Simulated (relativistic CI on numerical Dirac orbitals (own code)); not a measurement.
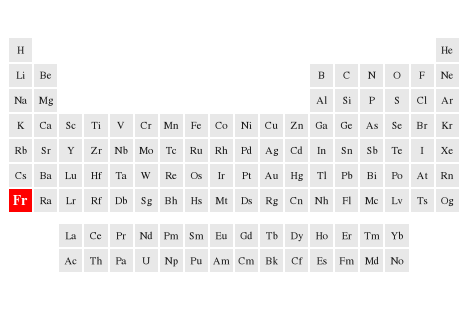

*The place of francium in the periodic table.*

Relativistic CI calculation for Fr³⁺

System: Fr³⁺.
Method: Dirac-Coulomb-Breit CI, KLI orbitals optimised for each configuration, model QED (radiative potential, 1s self-energy scaled to tabulated hydrogen-like ionisation energies), numerical settings as typed (relativistic CI on numerical Dirac orbitals, in-house).

## What the run reported

- outcome: not converged
- hardware: 1 CPU thread, shared host

## What went wrong

This input holds a deliberate fault: iterations. The run did not meet its convergence test, so its last values are not results. Limits: SCF of 1s2 2s2 2p6 3s2 3p6 3d10 4s2 4p6 4d10 4f14 5s2 5p6 5d10 6s2 6p4 did not converge.

## Input
```
atom Fr  Z=87  charge=3  electrons=84
nucleus A=223  rms_radius_fm=5.6951
hamiltonian dirac-coulomb  breit=on  qed=on  c_scale=1
orbitals kli  potential=per-configuration
slater_scale 1
correlation none
mixing on
grid step=0.0125 r_max=64.9
scf mixing=0.4 start=green max_iterations=6 tolerance=2e-08 node_fill=0.05
configurations
  [Xe] 4f14 5d10 6s2 6p4
  [Xe] 4f14 5d10 6s2 6p3 6d
  [Xe] 4f14 5d10 6s 6p5
end
```

Launched within a batch (the task file carries these settings):
```bash
python <driver script> task.json out
```

The program writes its results to a structured record and prints no log; tables and figures of this report are taken from that record.
